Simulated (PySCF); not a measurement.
Geometry relaxation, with input and output: C2H4ClN3Si

System: C2H4ClN3Si, SMILES [SiH3]c1nc(Cl)n[nH]1.
Method: PBE0-D3(BJ)/def2-SVP geometry optimisation, gas phase (PySCF 2.14.0).

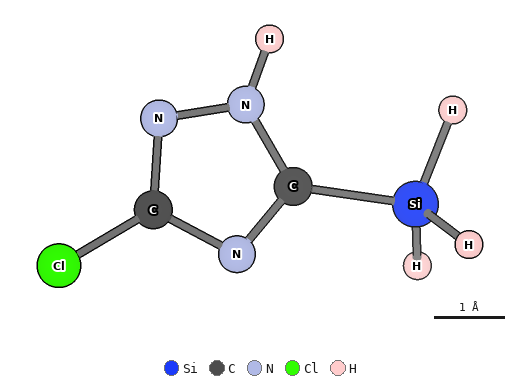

Figure 1. The starting structure (ball-and-stick view, seen at a tilt).

### Key numbers

| quantity | value |
| --- | --- |
| outcome | converged |
| total energy | −991.596350 hartree |
| dipole moment | 3.88 D |
| point group | C1 |
| hardware | 1 CPU thread, shared host |
| wall time | 64 s |
| peak memory | 0.52 GiB |

### Input file
```
{"job": {"xc": "PBE0", "basis": "def2-SVP", "d3": "d3bj", "grid": 1, "shake": 0.01, "kind": "geom"}, "charge": 0, "multiplicity": 1}
Si    -1.874230     0.254740    -0.365590
C     -0.063840     0.026330    -0.062500
N      0.874350     0.356850    -0.921340
C      2.064540     0.009680    -0.291640
Cl     3.551560     0.216100    -0.977920
N      1.845950    -0.517110     0.903270
N      0.528320    -0.503270     1.037730
H     -2.261340    -0.491480    -1.548820
H     -2.556190    -0.223880     0.858470
H     -2.150060     1.704210    -0.533000
H      0.079050    -0.858000     1.885680
```

The first line tells a small driver script what to run in PySCF; the rest is the geometry in Å.

Launch command:
```bash
OMP_NUM_THREADS=1 python <driver script> task.json out
```

### The program's output
```
step   0  E = -991.59123961  max force = 0.069994
step   1  E = -991.59517249  max force = 0.014793
step   2  E = -991.59554557  max force = 0.010474
step   3  E = -991.59619928  max force = 0.002165
step   4  E = -991.59628609  max force = 0.001009
step   5  E = -991.59632974  max force = 0.001001
step   6  E = -991.59633982  max force = 0.001075
step   7  E = -991.59634911  max force = 0.000574
step   8  E = -991.59635013  max force = 0.000438
optimisation converged
```

### Trajectory as extended XYZ (Å, eV, eV/Å), 9 frames, from step=0 to step=8
```
11
Properties=species:S:1:pos:R:3:forces:R:3 step=0 energy=-26982.57199
Si   -1.8742    0.2547   -0.3656   -0.1295   0.5841   0.3965
C    -0.0638    0.0263   -0.0625    0.5456  -0.1666   0.1801
N     0.8743    0.3569   -0.9213    1.4470   0.0281  -0.1692
C     2.0645    0.0097   -0.2916   -3.5992  -0.1183   0.5872
Cl    3.5516    0.2161   -0.9779    1.2150   0.1509  -0.4687
N     1.8459   -0.5171    0.9033    0.9080  -0.1582   0.2747
N     0.5283   -0.5033    1.0377   -0.1619   0.0431  -0.0363
H    -2.2613   -0.4915   -1.5488   -0.2747  -0.4005  -0.5488
H    -2.5562   -0.2239    0.8585   -0.2167  -0.1637   0.1531
H    -2.1501    1.7042   -0.5330   -0.0602   0.0750  -0.0530
H     0.0790   -0.8580    1.8857    0.3266   0.1262  -0.3156
11
Properties=species:S:1:pos:R:3:forces:R:3 step=1 energy=-26982.67901
Si   -1.8623    0.4359   -0.2592   -0.0772  -0.0324  -0.0646
C    -0.0284    0.0860   -0.0471    0.0187  -0.0066  -0.0301
N     0.8743    0.2214   -1.0141   -0.1320  -0.3249   0.1293
C     1.9903   -0.2684   -0.4472    0.7607   0.5571  -0.2466
Cl    3.5175   -0.2316   -1.2420   -0.4049  -0.1569   0.1539
N     1.8814   -0.6603    0.8060   -0.0405  -0.0754   0.0016
N     0.5904   -0.4366    1.0389   -0.0888   0.0020  -0.0039
H    -2.3443   -0.3144   -1.4538    0.0103   0.0355   0.0330
H    -2.5661   -0.0657    0.9590    0.0227   0.0375   0.0381
H    -2.0966    1.8942   -0.4303   -0.0041   0.0363   0.0153
H     0.2110   -0.6207    1.9605   -0.0649  -0.0721  -0.0259
11
Properties=species:S:1:pos:R:3:forces:R:3 step=2 energy=-26982.68917
Si   -1.8687    0.4341   -0.2586   -0.0040  -0.0241  -0.0513
C    -0.0328    0.0701   -0.0641    0.1037  -0.4069  -0.2164
N     0.8775    0.1908   -1.0251    0.0299   0.5386   0.0011
C     2.0210   -0.1918   -0.4285   -0.0465  -0.5210  -0.1691
Cl    3.5318   -0.2618   -1.2295   -0.2242   0.1132   0.0759
N     1.8885   -0.6181    0.8131   -0.0145   0.0680   0.2140
N     0.5827   -0.4517    1.0222    0.1345   0.2102   0.1155
H    -2.3802   -0.3195   -1.4355   -0.0150   0.0132   0.0009
H    -2.5514   -0.0394    0.9832    0.0189   0.0211   0.0199
H    -2.0887    1.8959   -0.4367    0.0127  -0.0015   0.0126
H     0.1876   -0.6688    1.9303    0.0045  -0.0109  -0.0031
11
Properties=species:S:1:pos:R:3:forces:R:3 step=3 energy=-26982.70696
Si   -1.8662    0.4274   -0.2640    0.0118   0.0238   0.0035
C    -0.0299    0.0670   -0.0652    0.0225  -0.0428  -0.0280
N     0.8845    0.2215   -1.0158   -0.0531  -0.0191   0.0033
C     2.0151   -0.2096   -0.4285    0.1113  -0.0534  -0.0632
Cl    3.5136   -0.2696   -1.2425   -0.0580   0.0522   0.0596
N     1.8886   -0.6198    0.8205   -0.0327  -0.0097  -0.0149
N     0.5852   -0.4415    1.0286    0.0028   0.0686   0.0439
H    -2.3801   -0.3172   -1.4449   -0.0080   0.0007  -0.0002
H    -2.5453   -0.0495    0.9787    0.0058   0.0099   0.0091
H    -2.0843    1.8910   -0.4308    0.0033  -0.0036   0.0016
H     0.1860   -0.6600    1.9347   -0.0058  -0.0268  -0.0146
11
Properties=species:S:1:pos:R:3:forces:R:3 step=4 energy=-26982.70932
Si   -1.8652    0.4293   -0.2633    0.0070   0.0138   0.0074
C    -0.0323    0.0486   -0.0738   -0.0291  -0.0517  -0.0302
N     0.8803    0.1966   -1.0264   -0.0186   0.0104   0.0256
C     2.0132   -0.2240   -0.4345    0.0519   0.0390   0.0182
Cl    3.5240   -0.2167   -1.2218   -0.0160  -0.0336  -0.0034
N     1.8855   -0.6296    0.8162    0.0067   0.0286   0.0057
N     0.5826   -0.4495    1.0248    0.0076   0.0162  -0.0160
H    -2.4025   -0.3206   -1.4306   -0.0062  -0.0003   0.0025
H    -2.5370   -0.0217    0.9931    0.0002   0.0054   0.0041
H    -2.0638    1.8938   -0.4436    0.0023   0.0008  -0.0024
H     0.1825   -0.6665    1.9306   -0.0057  -0.0287  -0.0115
11
Properties=species:S:1:pos:R:3:forces:R:3 step=5 energy=-26982.71050
Si   -1.8659    0.4285   -0.2630    0.0066   0.0112   0.0049
C    -0.0336    0.0425   -0.0791    0.0086  -0.0515  -0.0192
N     0.8820    0.1962   -1.0274    0.0058   0.0116  -0.0115
C     2.0165   -0.2171   -0.4321   -0.0185   0.0385   0.0256
Cl    3.5258   -0.2184   -1.2191    0.0181  -0.0083  -0.0159
N     1.8872   -0.6195    0.8195   -0.0166  -0.0202  -0.0203
N     0.5817   -0.4516    1.0210   -0.0001   0.0313   0.0394
H    -2.4140   -0.3218   -1.4249   -0.0056  -0.0020   0.0025
H    -2.5325   -0.0139    0.9993    0.0004   0.0013   0.0003
H    -2.0581    1.8935   -0.4462    0.0032  -0.0001  -0.0041
H     0.1781   -0.6785    1.9228   -0.0019  -0.0119  -0.0018
11
Properties=species:S:1:pos:R:3:forces:R:3 step=6 energy=-26982.71078
Si   -1.8649    0.4277   -0.2633    0.0026   0.0099   0.0096
C    -0.0342    0.0335   -0.0824   -0.0392   0.0232   0.0059
N     0.8822    0.1981   -1.0279    0.0041   0.0055   0.0162
C     2.0180   -0.2076   -0.4296   -0.0543  -0.0553   0.0193
Cl    3.5252   -0.2138   -1.2192    0.0414   0.0121  -0.0100
N     1.8864   -0.6183    0.8192    0.0324   0.0243   0.0156
N     0.5805   -0.4544    1.0209    0.0157  -0.0078  -0.0488
H    -2.4257   -0.3247   -1.4177   -0.0020  -0.0040   0.0023
H    -2.5279   -0.0014    1.0056   -0.0031  -0.0018  -0.0019
H    -2.0469    1.8931   -0.4538    0.0011  -0.0007  -0.0053
H     0.1747   -0.6925    1.9189    0.0013  -0.0053  -0.0030
11
Properties=species:S:1:pos:R:3:forces:R:3 step=7 energy=-26982.71103
Si   -1.8655    0.4290   -0.2621   -0.0002   0.0047   0.0022
C    -0.0351    0.0318   -0.0841    0.0066   0.0018   0.0085
N     0.8823    0.1958   -1.0288    0.0151   0.0055  -0.0042
C     2.0180   -0.2102   -0.4303   -0.0295  -0.0046  -0.0003
Cl    3.5281   -0.2074   -1.2160    0.0182   0.0025  -0.0080
N     1.8870   -0.6186    0.8191   -0.0001   0.0052  -0.0084
N     0.5806   -0.4566    1.0184   -0.0098  -0.0103   0.0118
H    -2.4305   -0.3258   -1.4130   -0.0012  -0.0029   0.0023
H    -2.5272    0.0043    1.0089   -0.0002  -0.0005  -0.0010
H    -2.0447    1.8941   -0.4570    0.0018  -0.0008  -0.0039
H     0.1744   -0.6966    1.9156   -0.0006  -0.0006   0.0011
11
Properties=species:S:1:pos:R:3:forces:R:3 step=8 energy=-26982.71106
Si   -1.8651    0.4304   -0.2612   -0.0010  -0.0004   0.0000
C    -0.0352    0.0315   -0.0832   -0.0101  -0.0008  -0.0004
N     0.8814    0.1966   -1.0286    0.0015   0.0016   0.0018
C     2.0171   -0.2109   -0.4316   -0.0057   0.0135   0.0134
Cl    3.5284   -0.2041   -1.2166   -0.0020  -0.0013  -0.0016
N     1.8869   -0.6194    0.8178    0.0071  -0.0225   0.0029
N     0.5804   -0.4593    1.0184    0.0089   0.0079  -0.0163
H    -2.4315   -0.3273   -1.4097   -0.0013  -0.0018   0.0017
H    -2.5274    0.0092    1.0107   -0.0001   0.0012   0.0006
H    -2.0424    1.8950   -0.4607    0.0013  -0.0004  -0.0024
H     0.1746   -0.7017    1.9153    0.0013   0.0029   0.0003
```

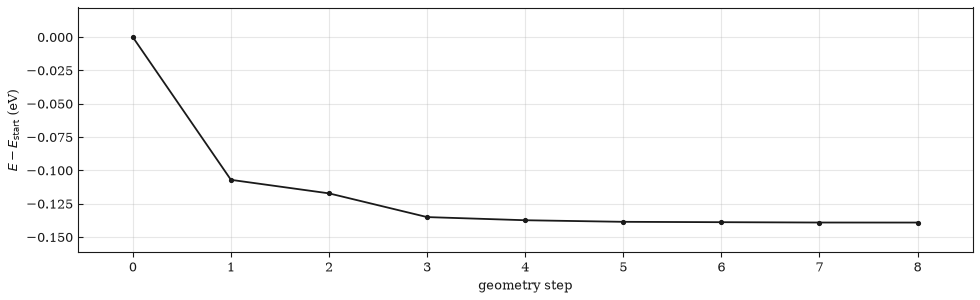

Figure 2. Progress of the relaxation, step by step (steps are counted from 0).

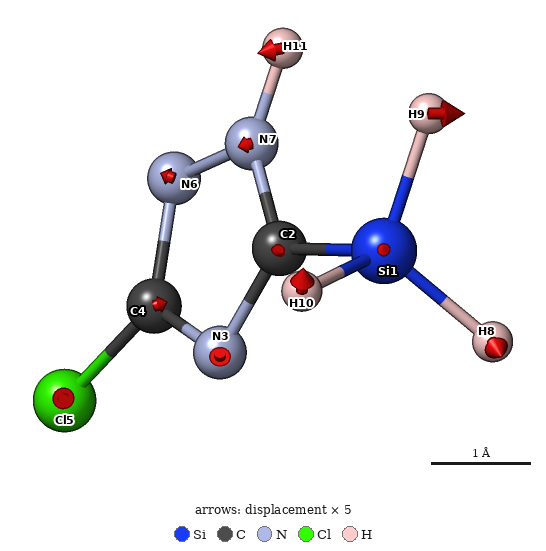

Figure 3. The starting structure with the displacements as red arrows, magnified 5 times (ball-and-stick view, seen at a tilt). The two geometries are laid on each other by the best rigid fit. The energy falls by 0.139 eV in 8 geometry steps. The largest force component goes from 3.6 to 0.022 eV/Å. The atom that moves furthest after the best rigid fit is H9 (0.078 Å). Largest moves by element: H 0.078 Å, Cl 0.052 Å, N 0.050 Å, C 0.030 Å, Si 0.020 Å. Distances before and after: C4–Cl5 1.651 → 1.703 Å, N3–C4 1.391 → 1.346 Å, Si1–H8 1.451 → 1.488 Å, Si1–C2 1.850 → 1.881 Å. Among the angles that change: N3–C4–N6 111.5° → 115.5°, Cl5–C4–N6 125.0° → 121.6°, C4–N6–N7 104.6° → 101.7°. (Atoms are counted from 1 in the order of the input.)

Hardware used: one thread of Arm Neoverse V1. The machine was shared with other jobs.
